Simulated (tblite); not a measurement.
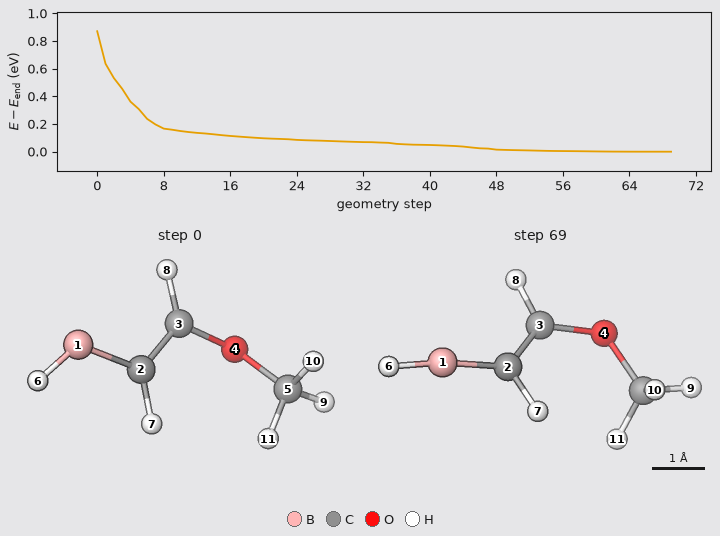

First and last geometry of a relaxation of C₃H₆BO (multiplicity 2), with the history of the run. The picture is a ball-and-stick view, seen from a free direction.

All numbers below come from GFN2-xTB geometry optimisation, gas phase in tblite. 

Read the history and describe the run.

It converged. The atom that moves furthest after the best rigid fit is H7 (0.79 Å). Largest moves by element: H 0.79 Å, O 0.38 Å, B 0.35 Å, C 0.24 Å. Among the contacts that change: B1–C2 1.567 → 1.433 Å, C2–C3 1.345 → 1.378 Å, C5–H9 1.119 → 1.089 Å, C3–O4 1.400 → 1.373 Å. Among the angles between lasting bonds that change: C2–B1–H6 124.7° → 172.0°, O4–C3–H8 123.2° → 109.9°, B1–C2–C3 120.0° → 132.4°. Among other motions, groups turn about C3–O4 by about 60°. Over 69 geometry steps the energy falls by 0.872 eV.

Run time: the GFN2-xTB geometry optimisation behind this (11 atoms in its input) needed 0.17 s of wall time on one thread of Arm Neoverse V2, with a peak memory of 0.18 GiB. The host was shared with other jobs, which can slow a run.
